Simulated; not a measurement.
## Al2V in the AlB2 type: lattice stability ahead of a resistivity run

Question: is the lattice of Al2V in the AlB2 type stable, and if so, what are its coupling constant and resistivity?

Method: DFT PBEsol, scalar-relativistic, plane waves, PAW; PAW set soft_1.

The structure was built from a prototype and need not be the compound's stable phase.

## (1) The starting structure

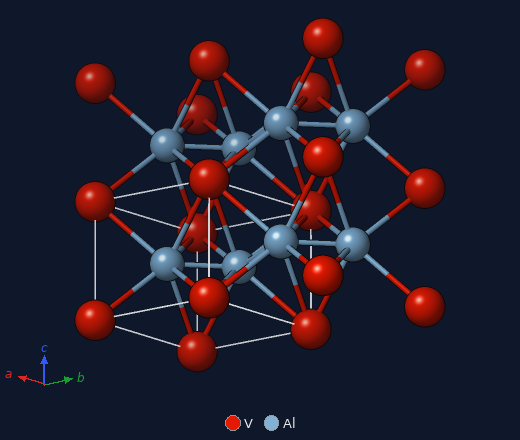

Start, viewed from a free direction; vanadium red, aluminium light blue. 1×2×2 cells are drawn. Some periodic images of atoms are drawn too.

## (2) Rough relaxation

The start is far from rest, so a relaxation with loose thresholds does the first part.

input.yaml reads:

```yaml
crystal:
  lattice:
    - [3.72465, 0.0, 0.0]
    - [-1.86233, 3.22564, 0.0]
    - [0.0, 0.0, 3.91088]
  atoms:
    - { symbol: V, position: [0.0, 0.0, 0.0] }
    - { symbol: Al, position: [0.33333333, 0.66666667, 0.5] }
    - { symbol: Al, position: [0.66666667, 0.33333333, 0.5] }
kpoints:
  mp_grid: { grid: [6, 6, 6] }
hamiltonian:
  xc: pbesol
  pseudopotentials: { kind: paw, paw: { folder: soft_1 }, xc_functional: pbe }
scf:
  occupations: { method: gaussian, width: 0.1 }
output:
  forces: true
  stress: true
  eigenvalues: true
relax:
  adjacent_minimum: "off"
  f_tol: 0.05
  max_steps: 80
  cell: { stress_tol: 0.5 }
```

The run is started by

```console
$ dft run input.yaml --threads 4 --pin off --max-ram 12288MiB --backend cpu --events-out ev --progress --plain --runs-dir out
```

Numbers of over 12 decimals in the logs are rounded to 6 here.

The log of the run:

```text
The last accepted step is kept in <dir> (removed where the run ends without a failure and the disk answers)
Engine: dft, aarch64-unknown-linux-gnu
Pseudopotentials: kind: paw
Pseudopotential: V, paw, valence charge 13, recommended cutoff 420 eV (normal), soft_1/V.paw
Pseudopotential: Al, paw, valence charge 3, recommended cutoff 420 eV (normal), soft_1/Al.paw
Functional definition: PBEsol
  exchange = pbesol_x
  correlation = pbesol_c
Crystal: 3 atoms, lattice volume = 46.987 Å³
Basis set: ecut = 420 eV, 925 PW (Γ), exchange–correlation on 50×50×54 points (8 copies of the dense FFT grid, shifted against one another)
Bands: 14, of which v1, the nominal top of the filled ones, is band 10 counted from 1 (9 counted from 0)
Symmetry: 24 space group operations
Space group: P6/mmm (ITA 191), of the structure as read, at distance tolerance 3.6e-5 Å
k-points: 28 of 216
Non-local potential: V, projectors of the file, l = 0: 3, l = 1: 2, l = 2: 3, l = 3: 1
Non-local potential: Al, projectors of the file, l = 0: 2, l = 1: 2, l = 2: 1
PAW form: soft (Blöchl's): semilocal exchange-correlation on the pseudo side does not see the compensation charge
PAW frozen core: V, regenerated for the run's functional, and the local potential with it (the file was generated under x = pbe(κ = 0.804, μ = 0.219515), c = pbe(β = 0.066725))
PAW frozen core: Al, regenerated for the run's functional, and the local potential with it (the file was generated under x = pbe(κ = 0.804, μ = 0.219515), c = pbe(β = 0.066725))
PAW one-centre angular grid: V, 590 points (default); XC on 64 Gauss nodes
PAW one-centre angular grid: Al, 110 points (default); XC on 64 Gauss nodes
Initial density: superposition of atomic densities (chi_scale 0.1, normalization cell, long waves kept (reshape's long-wave potential 0.00 eV rms))
Initial wavefunctions: pseudopotential atomic-orbital guess
Functional: x = pbesol(κ = 0.804, μ = 0.123457), c = pbesol(β = 0.046)
SCF iter   1: F=—  HF=-3931.991817 eV  |F-HF|=—  |Δ(HF+E_count)|=         —  Δρ=6.92e-2  dr2=3.38e0  ethr=3.10e-3  ⟨swp⟩=5.1  Hψ=2085  notcnv=0
preconditioner: auto → none  [metal: Δε(μ)=0.031 eV  Ē_g=5.471 eV  σ=0.100 eV  W_gap=0.17  n_scr=8 (ndim 8)  ℏωp=18.0 eV  f_vac=0.000  D(μ)=3.08/eV (n_scr^D=28)  sad-step TF]
SCF iter   2: F=—  HF=-3931.567665 eV  |F-HF|=—  |Δ(HF+E_count)|=   4.24e-1  Δρ=3.94e-2  dr2=1.15e0  ethr=3.10e-3  ⟨swp⟩=2.0  Hψ=726  notcnv=0  defer=2
SCF iter   3: F=—  HF=-3931.378086 eV  |F-HF|=—  |Δ(HF+E_count)|=   1.90e-1  Δρ=3.05e-3  dr2=3.41e-3  ethr=3.10e-3  ⟨swp⟩=2.0  Hψ=607  notcnv=0  defer=2
SCF iter   4: F=—  HF=-3931.377684 eV  |F-HF|=—  |Δ(HF+E_count)|=   4.02e-4  Δρ=1.22e-3  dr2=6.02e-4  ethr=1.80e-5  ⟨swp⟩=2.4  Hψ=822  notcnv=0  defer=1
SCF iter   5: F=—  HF=-3931.377498 eV  |F-HF|=—  |Δ(HF+E_count)|=   1.87e-4  Δρ=3.59e-4  dr2=4.14e-5  ethr=3.17e-6  ⟨swp⟩=2.5  Hψ=597  notcnv=0  defer=1
SCF iter   6: F=—  HF=-3931.377527 eV  |F-HF|=—  |Δ(HF+E_count)|=   2.89e-5  Δρ=6.27e-5  dr2=2.58e-6  ethr=2.18e-7  ⟨swp⟩=2.8  Hψ=659  notcnv=0  defer=1
SCF iter   7: F=—  HF=-3931.377526 eV  |F-HF|=—  |Δ(HF+E_count)|=   4.23e-7  Δρ=1.14e-5  dr2=1.01e-7  ethr=1.36e-8  ⟨swp⟩=1.9  Hψ=505  notcnv=0  defer=1
SCF iter   8: F=-3931.377526 eV  HF=-3931.377526 eV  |F-HF|=6.18e-11  |Δ(HF+E_count)|=   1.53e-8  Δρ=1.03e-6  dr2=2.62e-10  ethr=5.26e-10  ⟨swp⟩=3.7  Hψ=1090  notcnv=0
SCF 1 converged in 8 iterations: F = -3931.377526 eV  dr2 = 2.62e-10
  greatest PAW one-centre occupation: 1.000 electrons in one spin orbital (limit 2), on the V atom at site 0 (counted from 0), in its partial waves of l = 0
relax step   1: F+E_penalty+E_count = -3931.37752612 eV  Δ(F+E_penalty+E_count) = +0.000e0 eV  max|allowed force component| = 7.216e-18 eV/Å  Δτ_max = 0.0000 Å  P = +13.098 GPa  Ω = 46.987 Å³  (8 SCF iters, dr2 threshold 1.00e-7 eV, accepted)
Crystal: 3 atoms, lattice volume = 47.696 Å³
Basis set: ecut = 420 eV, 901 PW (Γ), exchange–correlation on 50×50×54 points (8 copies of the dense FFT grid, shifted against one another)
Initial density: handed on by an earlier stage of this run
Initial wavefunctions: those handed on with the density
iter 1 solved again at ethr=4.88e-4 eV; its pass at ethr=3.10e-3 eV (dr2=9.27e-2 eV) is discarded
SCF iter   1: F=—  HF=-3932.340901 eV  |F-HF|=—  |Δ(HF+E_count)|=         —  Δρ=1.12e-2  dr2=9.39e-2  ethr=4.88e-4  ⟨swp⟩=1.0  Hψ=2525  notcnv=0
preconditioner: auto → none  [metal: Δε(μ)=0.065 eV  Ē_g=5.000 eV  σ=0.100 eV  W_gap=0.33  n_scr=8 (ndim 8)  ℏωp=17.8 eV  f_vac=0.000  D(μ)=2.63/eV (n_scr^D=20)]
SCF iter   2: F=—  HF=-3932.329382 eV  |F-HF|=—  |Δ(HF+E_count)|=   1.15e-2  Δρ=4.47e-3  dr2=1.60e-2  ethr=4.88e-4  ⟨swp⟩=1.1  Hψ=394  notcnv=0
SCF iter   3: F=—  HF=-3932.327244 eV  |F-HF|=—  |Δ(HF+E_count)|=   2.14e-3  Δρ=6.93e-4  dr2=1.33e-4  ethr=8.44e-5  ⟨swp⟩=1.9  Hψ=423  notcnv=0
SCF iter   4: F=—  HF=-3932.327209 eV  |F-HF|=—  |Δ(HF+E_count)|=   3.47e-5  Δρ=1.94e-4  dr2=7.04e-6  ethr=6.98e-7  ⟨swp⟩=2.6  Hψ=620  notcnv=0
iter 5 did not close the SCF: its close was put off for the readings that it lacked (scf_convergence_deferred on its scf_iter line)
SCF iter   5: F=-3932.327210 eV  HF=-3932.327211 eV  |F-HF|=1.63e-7  |Δ(HF+E_count)|=   1.49e-6  Δρ=1.91e-5  dr2=2.45e-7  ethr=3.70e-8  ⟨swp⟩=2.1  Hψ=522  notcnv=0
SCF iter   6: F=-3932.327210 eV  HF=-3932.327210 eV  |F-HF|=1.30e-8  |Δ(HF+E_count)|=   9.56e-8  Δρ=5.92e-6  dr2=1.82e-8  ethr=1.29e-9  ⟨swp⟩=2.2  Hψ=1324  notcnv=0
the search or the solves at the SCF's close seem to have found levels that the self-consistency loop had missed (the run counts 1). By its estimate they hold under 1e-12 electrons; where the run keeps them, the occupations were computed again with them
SCF 2 converged in 6 iterations: F = -3932.327210 eV  dr2 = 1.82e-8
relax step   2: F+E_penalty+E_count = -3932.32721040 eV  Δ(F+E_penalty+E_count) = -9.497e-1 eV  max|allowed force component| = 2.082e-17 eV/Å  Δτ_max = 0.0000 Å  P = +5.658 GPa  Ω = 47.696 Å³  energy of the carried Pulay correction = -1.077e-4 eV  (6 SCF iters, dr2 threshold 3.00e-7 eV, accepted)
Crystal: 3 atoms, lattice volume = 47.335 Å³
Basis set: ecut = 420 eV, 947 PW (Γ), exchange–correlation on 50×50×54 points (8 copies of the dense FFT grid, shifted against one another)
iter 1 solved again at ethr=3.42e-4 eV; its pass at ethr=3.10e-3 eV (dr2=6.49e-2 eV) is discarded
SCF iter   1: F=—  HF=-3932.956965 eV  |F-HF|=—  |Δ(HF+E_count)|=         —  Δρ=9.20e-3  dr2=6.58e-2  ethr=3.42e-4  ⟨swp⟩=1.0  Hψ=2536  notcnv=0
[...]
relax step   3: F+E_penalty+E_count = -3932.94710537 eV  Δ(F+E_penalty+E_count) = -6.199e-1 eV  max|allowed force component| = 2.313e-17 eV/Å  Δτ_max = 0.0000 Å  P = +2.125 GPa  Ω = 47.335 Å³  energy of the carried Pulay correction = +9.196e-5 eV  (6 SCF iters, dr2 threshold 3.00e-7 eV, accepted)
[... from here on, the SCF cycles and remarks between the steps are left out ...]
relax step   4: F+E_penalty+E_count = -3933.41731848 eV  Δ(F+E_penalty+E_count) = -4.702e-1 eV  max|allowed force component| = 1.735e-17 eV/Å  Δτ_max = 0.0000 Å  P = +0.626 GPa  Ω = 46.373 Å³  energy of the carried Pulay correction = +4.669e-4 eV  (6 SCF iters, dr2 threshold 3.00e-7 eV, accepted)
relax step   5: F+E_penalty+E_count = -3933.80378449 eV  Δ(F+E_penalty+E_count) = -3.865e-1 eV  max|allowed force component| = 1.908e-17 eV/Å  Δτ_max = 0.0000 Å  P = +0.503 GPa  Ω = 45.077 Å³  energy of the carried Pulay correction = +9.479e-4 eV  (6 SCF iters, dr2 threshold 3.00e-7 eV, accepted)
relax step   6: F+E_penalty+E_count = -3934.23201825 eV  Δ(F+E_penalty+E_count) = -4.282e-1 eV  max|allowed force component| = 1.600e-17 eV/Å  Δτ_max = 0.0000 Å  P = -0.002 GPa  Ω = 43.999 Å³  energy of the carried Pulay correction = +1.377e-3 eV  (6 SCF iters, dr2 threshold 3.00e-7 eV, accepted)
relax step   7: F+E_penalty+E_count = -3934.53253334 eV  Δ(F+E_penalty+E_count) = -3.005e-1 eV  max|allowed force component| = 1.850e-17 eV/Å  Δτ_max = 0.0000 Å  P = +3.010 GPa  Ω = 42.299 Å³  energy of the carried Pulay correction = +2.008e-3 eV  (6 SCF iters, dr2 threshold 3.00e-7 eV, accepted)
relax step   8: F+E_penalty+E_count = -3934.60767339 eV  Δ(F+E_penalty+E_count) = -7.514e-2 eV  max|allowed force component| = 6.939e-18 eV/Å  Δτ_max = 0.0000 Å  P = +5.738 GPa  Ω = 41.349 Å³  energy of the carried Pulay correction = +2.417e-3 eV  (6 SCF iters, dr2 threshold 3.00e-7 eV, accepted)
relax step   9: F+E_penalty+E_count = -3934.64646378 eV  Δ(F+E_penalty+E_count) = -3.879e-2 eV  max|allowed force component| = 1.089e-17 eV/Å  Δτ_max = 0.0000 Å  P = -0.752 GPa  Ω = 43.140 Å³  energy of the carried Pulay correction = +1.811e-3 eV  (6 SCF iters, dr2 threshold 3.00e-7 eV, accepted)
relax step  10: F+E_penalty+E_count = -3934.64763389 eV  Δ(F+E_penalty+E_count) = -1.170e-3 eV  max|allowed force component| = 1.156e-17 eV/Å  Δτ_max = 0.0000 Å  P = +0.019 GPa  Ω = 42.909 Å³  energy of the carried Pulay correction = +1.881e-3 eV  (6 SCF iters, dr2 threshold 3.00e-7 eV, accepted)
relax step  11: F+E_penalty+E_count = -3934.67457964 eV  Δ(F+E_penalty+E_count) = -2.695e-2 eV  max|allowed force component| = 1.156e-17 eV/Å  Δτ_max = 0.0000 Å  P = +0.877 GPa  Ω = 42.909 Å³  stress off target by 1.28e0 GPa  SCF on the basis re-selected at this cell (its energy is not comparable with the rows above)  (6 SCF iters)
relax step  12: F+E_penalty+E_count = -3934.67575817 eV  Δ(F+E_penalty+E_count) = -1.179e-3 eV  max|allowed force component| = 9.252e-18 eV/Å  Δτ_max = 0.0000 Å  P = +0.071 GPa  Ω = 43.170 Å³  energy of the carried Pulay correction = -1.210e-4 eV  (6 SCF iters, dr2 threshold 3.00e-7 eV, accepted)
iter 1 solved again at ethr=4.64e-8 eV; its pass at ethr=3.10e-3 eV (dr2=8.81e-6 eV) is discarded
SCF iter   1: F=—  HF=-3934.675853 eV  |F-HF|=—  |Δ(HF+E_count)|=         —  Δρ=2.20e-4  dr2=4.36e-7  ethr=4.64e-8  ⟨swp⟩=3.0  Hψ=3028  notcnv=0
preconditioner: auto → none  [metal: Δε(μ)=0.021 eV  Ē_g=5.572 eV  σ=0.100 eV  W_gap=0.12  n_scr=8 (ndim 8)  ℏωp=18.7 eV  f_vac=0.000  D(μ)=4.07/eV (n_scr^D=56)]
SCF iter   2: F=—  HF=-3934.675875 eV  |F-HF|=—  |Δ(HF+E_count)|=   2.17e-5  Δρ=1.10e-4  dr2=1.09e-7  ethr=2.29e-9  ⟨swp⟩=1.4  Hψ=424  notcnv=0
iter 3 did not close the SCF: its close was put off for the readings that it lacked (scf_convergence_deferred on its scf_iter line)
SCF iter   3: F=-3934.675872 eV  HF=-3934.675872 eV  |F-HF|=2.42e-9  |Δ(HF+E_count)|=   3.02e-6  Δρ=2.61e-6  dr2=1.66e-9  ethr=5.72e-10  ⟨swp⟩=1.0  Hψ=392  notcnv=0
iter 4 did not close the SCF: its close was put off for the readings that it lacked (scf_convergence_deferred on its scf_iter line)
SCF iter   4: F=-3934.675872 eV  HF=-3934.675872 eV  |F-HF|=1.04e-10  |Δ(HF+E_count)|=   1.12e-9  Δρ=4.13e-7  dr2=1.21e-10  ethr=8.72e-12  ⟨swp⟩=1.8  Hψ=435  notcnv=0
iter 5 did not close the SCF: its close was put off for the readings that it lacked (scf_convergence_deferred on its scf_iter line)
SCF iter   5: F=-3934.675872 eV  HF=-3934.675872 eV  |F-HF|=2.68e-11  |Δ(HF+E_count)|=  1.14e-11  Δρ=2.27e-7  dr2=3.05e-11  ethr=1.00e-12  ⟨swp⟩=1.0  Hψ=392  notcnv=0
SCF iter   6: F=-3934.675872 eV  HF=-3934.675872 eV  |F-HF|=1.82e-12  |Δ(HF+E_count)|=  2.27e-12  Δρ=2.07e-8  dr2=2.09e-13  ethr=1.00e-12  ⟨swp⟩=1.2  Hψ=903  notcnv=0
SCF 13 converged in 6 iterations: F = -3934.675872 eV  dr2 = 2.09e-13
relax step  13: F+E_penalty+E_count = -3934.67587214 eV  Δ(F+E_penalty+E_count) = -1.140e-4 eV  max|allowed force component| = 9.252e-18 eV/Å  Δτ_max = 0.0000 Å  P = +0.072 GPa  Ω = 43.170 Å³  stress off target by 9.75e-2 GPa  SCF on the basis re-selected at this cell (its energy is not comparable with the rows above)  (6 SCF iters)
basis re-selected at this cell: Δ(F+E_penalty+E_count) = -1.140e-4 eV, ΔP = +0.002 GPa vs the last step (what re-selecting the basis moved, of the pressure what is left beyond the Pulay correction that the steps carried, after the strain that the cell walked since its last selection, with what the two solves' SCF thresholds leave and, on support functions, any second-order correction that the steps lacked; it is no m [...]
SCF converged after 6 iterations
Free energy (F): -3934.675872 eV
Harris-Foulkes:  -3934.675872 eV  (|F-HF|=1.82e-12)
Internal energy: -3934.655499 eV  (E = F + TS)
E sigma→0 (E₀):  -3934.665685 eV
Entropy (-TS):   -0.020374 eV (-6.791 meV/atom)
Fermi energy:    11.084631 eV
--- Per-component energies (eV) ---
  E_band       = -177.281329
  E_kinetic    = 343.695126
  E_local      = -1561.524234  (includes V_loc(G=0)·N_el)
  E_nonlocal   = 104.659390
  E_hartree    = 680.680304
  E_xc         = -190.322070
  E_vxc        = -205.388301  (∫ρ·V_xc dr)
  E_paw        = -2013.567088  (= ΣΔE_a)
  E_vpaw       = -220.084839  (= ΣTr[D̂ρ^β])
  E_aug_tail   = 0.000941  (compensation charges beyond the density's cutoff)
  E_ewald      = -1298.465824
  E_core_change = 0.187957  (= ΣΔE_core)
  E_smearing   = -0.020374  (= −TS)
  E_closure    = 0.000000  (closes the sum)
  Σ components = -3934.675872   (vs F -3934.675872, Δ=0.00e0)
--- Forces (eV/Å), atoms counted from 1 ---
  atom   1  V      0.00000000     0.00000000     0.00000000
  atom   2  Al    -0.00000000    -0.00000000     0.00000000
  atom   3  Al     0.00000000     0.00000000    -0.00000000
  max |Σ_I F_I| component: 1.45e-19 eV/Å
--- Stress (GPa, compression-positive) ---
        0.097491      -0.000000       0.000000
       -0.000000       0.097491      -0.000000
        0.000000      -0.000000       0.022079
  P = ⅓ Tr σ = 0.0724 GPa (0.724 kbar)
--- Band table (eV; the first three rows and the last of 28) ---
  k-point 0: bands = [... 6 lower, 7.9449, 9.6344, 10.7306, 11.6702, 11.6702, 12.9725, 12.9725, 14.6004]
  k-point 1: bands = [... 6 lower, 8.4006, 10.0904, 10.7996, 10.7996, 11.2558, 14.1119, 14.1119, 14.5401]
  k-point 2: bands = [... 6 lower, 9.6627, 9.6627, 9.8518, 9.8518, 12.6675, 13.9668, 14.0914, 14.0914]
  k-point 27: bands = [... 6 lower, 8.3702, 8.3702, 9.8358, 10.8355, 12.3717, 12.3717, 13.2339, 13.2339]
--- Relaxed structure (11 steps of the walk, 11 accepted, 2 SCFs on fresh bases) ---
  F+E_penalty+E_count = -3934.67587214 eV   max|allowed force component| = 9.252e-18 eV/Å   (the final SCF, on the basis selected at the relaxed cell)
  cell:  # Å, volume = 43.1702 Å³
    - [4.335163, 3.359923701611437e-6, 1.0880534036877194e-17]
    - [-2.167584, 3.754359, -5.44027432149835e-18]
    - [1.1424556127786613e-17, 0, 2.652421]
  atoms:
    - { symbol: V, position: [0, 0, 0] }
    - { symbol: Al, position: [0.333333, 0.666667, 0.5] }
    - { symbol: Al, position: [0.666667, 0.333333, 0.5] }
```

Wall time 5 s (4 threads of Arm Neoverse V2, shared host); peak memory 0.31 GiB.

This run has no spin polarisation, although V can carry a moment.

Relaxation path:

```csv
step,energy less that of the first step (eV),largest force component (eV/Å),pressure (GPa),volume (Å³)
1,0.0000,0.0000,13.10,46.99
2,-0.9497,0.0000,5.66,47.70
3,-1.5696,0.0000,2.12,47.33
4,-2.0398,0.0000,0.63,46.37
5,-2.4263,0.0000,0.50,45.08
6,-2.8545,0.0000,0.00,44.00
7,-3.1550,0.0000,3.01,42.30
8,-3.2301,0.0000,5.74,41.35
9,-3.2689,0.0000,-0.75,43.14
10,-3.2701,0.0000,0.02,42.91
11*,-3.2971,0.0000,0.88,42.91
12,-3.2982,0.0000,0.07,43.17
13*,-3.2983,0.0000,0.07,43.17
```

Relaxation steps marked * repeat the geometry before them on a plane-wave basis chosen anew for their cell, so energy and pressure can jump there.

The run keeps the 24 symmetry operations that it works with, so distortions that break them were not tested.

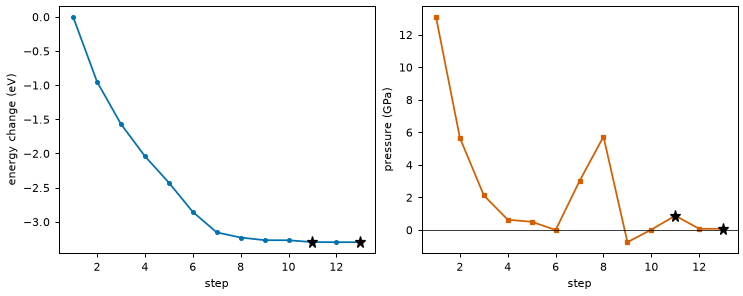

Energy and pressure along the relaxation. Stars mark steps on a basis chosen anew.

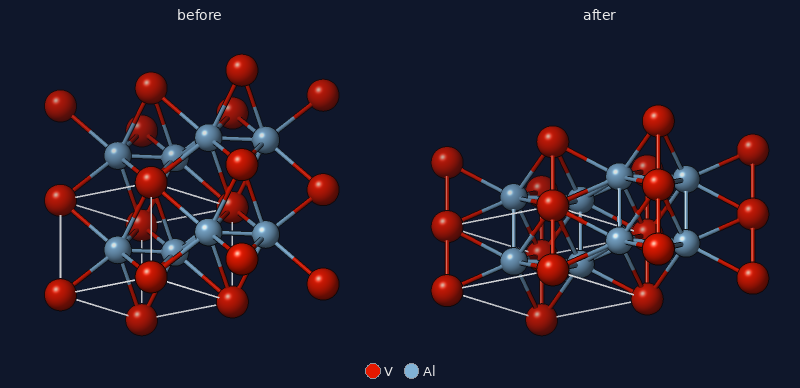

The structure before and after the relaxation, drawn at the same scale.

```csv
cell as run,before,after,change
a (Å),3.725,4.335,+16.4 %
b (Å),3.725,4.335,+16.4 %
c (Å),3.911,2.652,-32.2 %
volume (Å³/atom),15.66,14.39,-8.1 %
```

The relaxed structure:

```xyz
3
Lattice="4.3352 0.0000 0.0000 -2.1676 3.7544 0.0000 0.0000 0.0000 2.6524" Properties=species:S:1:pos:R:3 pbc="T T T"
V     0.0000    0.0000    0.0000
Al    0.0000    2.5029    1.3262
Al    2.1676    1.2515    1.3262
```

Numbers from this step:

* pressure: 0.07235 GPa
* volume per atom: 14.39 Å³/atom
* metallic on mesh: yes
* gap on the k-mesh: 0 eV

The largest force is now zero by symmetry and the largest stress component 0.097 GPa.

## (3) Relaxation

The structure is brought to rest under this functional.

input.yaml, the sections that differ from step 2:

```yaml
crystal:
  lattice:
    - [4.3351627371, 3.3599e-06, 0.0]
    - [-2.1675842783, 3.7543593799, 0.0]
    - [0.0, 0.0, 2.6524214426]
  atoms:
    - { symbol: V, position: [0.0, 0.0, 0.0] }
    - { symbol: Al, position: [0.3333333333, 0.6666666667, 0.5] }
    - { symbol: Al, position: [0.6666666667, 0.3333333333, 0.5] }
kpoints:
  mp_grid: { grid: [9, 9, 12] }
relax:
  adjacent_minimum: "off"
  f_tol: 0.005
  max_steps: 80
  cell: { stress_tol: 0.05 }
# hamiltonian, scf, output: as in step 2
```

The log of the run:

```text
[the first part of the log is left out]
  E_paw        = -2013.628349  (= ΣΔE_a)
  E_vpaw       = -220.191328  (= ΣTr[D̂ρ^β])
  E_aug_tail   = 0.000942  (compensation charges beyond the density's cutoff)
  E_ewald      = -1298.163169
  E_core_change = 0.187957  (= ΣΔE_core)
  E_smearing   = -0.013550  (= −TS)
  E_closure    = -0.000000  (closes the sum)
  Σ components = -3934.662980   (vs F -3934.662980, Δ=0.00e0)
[...]
--- Stress (GPa, compression-positive) ---
        0.023468      -0.000000       0.000000
        0.000000       0.023468       0.000000
        0.000000       0.000000      -0.012835
  P = ⅓ Tr σ = 0.0114 GPa (0.114 kbar)
--- Band table (eV; the first three rows and the last of 84) ---
[...]
--- Relaxed structure (2 steps of the walk, 2 accepted, 1 SCFs on fresh bases) ---
[...]
cell:  # Å, volume = 43.1816 Å³
    - [4.337002, 3.3613205606363474e-6, 0.0]
    - [-2.168504, 3.755952, 0.0]
    - [0.0, 0.0, 2.650872]
  atoms:
    - { symbol: V, position: [0, 0, 0.0] }
    - { symbol: Al, position: [0.333333, 0.666667, 0.500000] }
    - { symbol: Al, position: [0.666667, 0.333333, 0.500000] }
```

Run time: 2.6 s. Hardware: 4 threads; peak memory 0.37 GiB.

Little changed from the start: no atom moved by 0.005 Å and no cell edge by 0.1 %.

This step gave:

* pressure: 0.01137 GPa

The largest force is now zero by symmetry and the largest stress component 0.023 GPa.

(Continued in part 2 of 2.)

[Logs are printed without paths, hosts, clocks, repeated set-up lines and the standing remarks that a program may print on its own settings, such as how far it seeks lower states.]

[Hosts, paths, dates, database ids (printed as entryN), source tags and the programs' standing remarks are cut or masked in the printed files.]
